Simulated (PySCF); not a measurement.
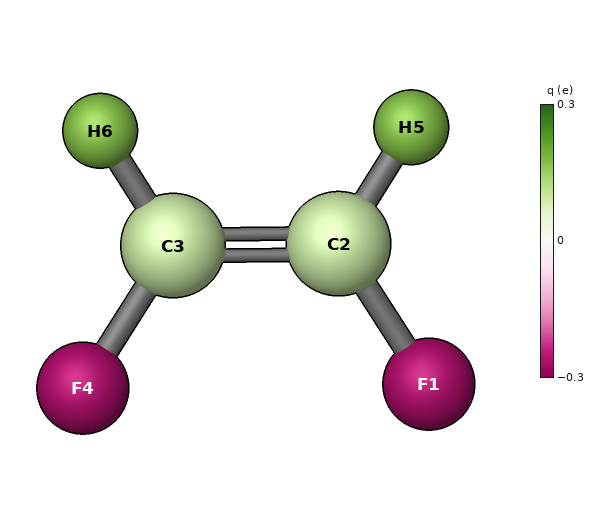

Atoms are coloured by their IAO charges. The geometry was computed by an optimisation with PBE0-D3(BJ)/def2-TZVP. No frequency run is at hand to confirm it as a minimum. Method: PBE0/pcSseg-2, gas phase (PySCF 2.14.0).

List the IAO charges.

```csv
atom,value (e)
F1,−0.26
C2,0.09
C3,0.09
F4,−0.26
H5,0.17
H6,0.17
```

Time and hardware: the PBE0/pcSseg-2 NMR shielding run behind this (6 atoms in its input) took 13 s of wall time on one thread of Arm Neoverse N1, with a peak memory of 0.64 GiB. The host was shared, so the time is rough.
